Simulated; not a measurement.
Input file:

```
crystal:
  lattice:
    - [4.71639512, 0.0, 0.0]
    - [0.0, 4.71639512, 0.0]
    - [0.0, 0.0, 8.35001028]
  atoms:
    - { symbol: As, position: [0.5, 0.5, 0.0] }
    - { symbol: Pd, position: [0.0, 0.0, 0.5] }
    - { symbol: Cl, position: [0.0, 0.5, 0.29635465] }
    - { symbol: Cl, position: [0.0, 0.5, 0.70364535] }
    - { symbol: Cl, position: [0.5, 0.0, 0.29635465] }
    - { symbol: Cl, position: [0.5, 0.0, 0.70364535] }
    - { symbol: Cl, position: [0.0, 0.0, 0.0] }
kpoints:
  mp_grid: { grid: [4, 4, 4] }
hamiltonian:
  xc: pbesol
scf:
  occupations: { method: fermi_dirac, width: 0.03 }
relax:
  f_tol: 0.01
  cell: {}
  max_steps: 120
output:
  write_density: true
  write_potential: true
  elf: true
  volumetric_format: npy
```

Command:

```sh
dft run input.yaml --threads 4 --pin off --max-ram 4608MiB --backend cpu --events-out ev --progress --plain --runs-dir out
```

Below, planes, directions and counts refer to the conventional cell (a = 4.44 Å, b = 4.44 Å, c = 6.69 Å, α = 90.00°, β = 90.00°, γ = 90.00°).

The fields are those of the run's last geometry, not of the input's.

Space group P4/mmm; a cell that goes back to a database of computed crystals (as listed there, or changed since), not necessarily the ambient phase; started from the MgPPd5-123 prototype, which need not be the ambient phase.

All numbers below come from DFT, PBEsol, plane waves, PAW.

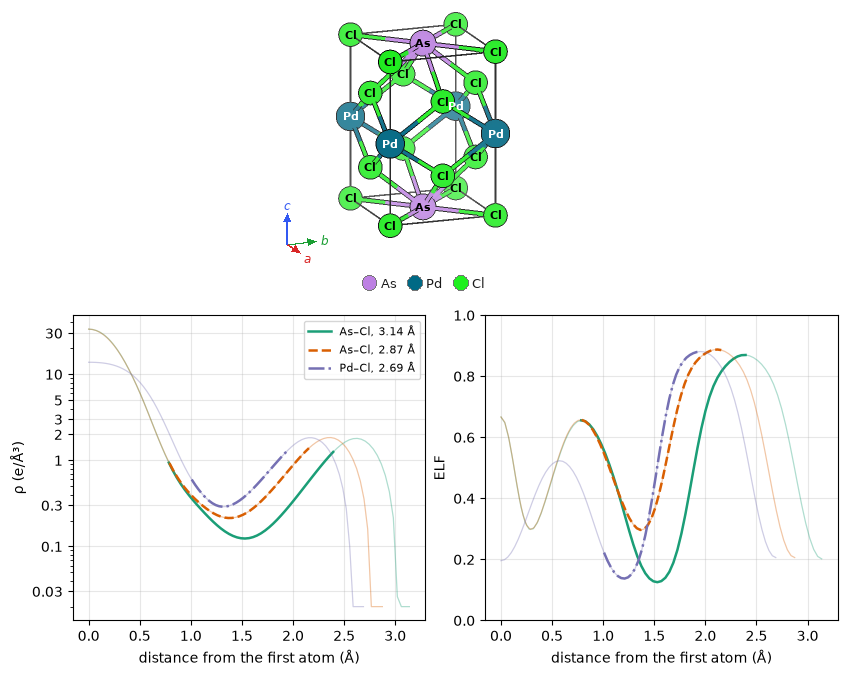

AsPdCl5. Valence charge density (pseudo) and ELF along straight lines between neighbouring atoms. Thin, pale parts lie inside the atomic spheres. The structure is drawn too.

In a PAW calculation such maps are meaningful between the atoms, not at the nuclei.

Compare the contacts.

As–Cl (3.14 Å): ρ at the midpoint is about 0.12 e/Å³; the ELF is about 0.15 at the midpoint (no shared electron pair shows on this line).
As–Cl (2.87 Å): the density is about 0.22 e/Å³ at the midpoint; the ELF peaks at about 0.90 in the valence shell of Cl, 0.8 Å from its nucleus, and drops to about 0.30 between the two atoms.
Pd–Cl (2.69 Å): ρ at the midpoint is about 0.29 e/Å³; the ELF peaks at about 0.90 in the valence shell of Cl, 0.7 Å from its nucleus, and drops to about 0.15 between the two atoms.

Cost: the PBEsol relaxation behind this (7 atoms in its input) took 22 s (wall time) on 4 threads of Arm Neoverse V1, with a peak memory of 0.59 GiB. The host was shared with other jobs. The program was a development build.
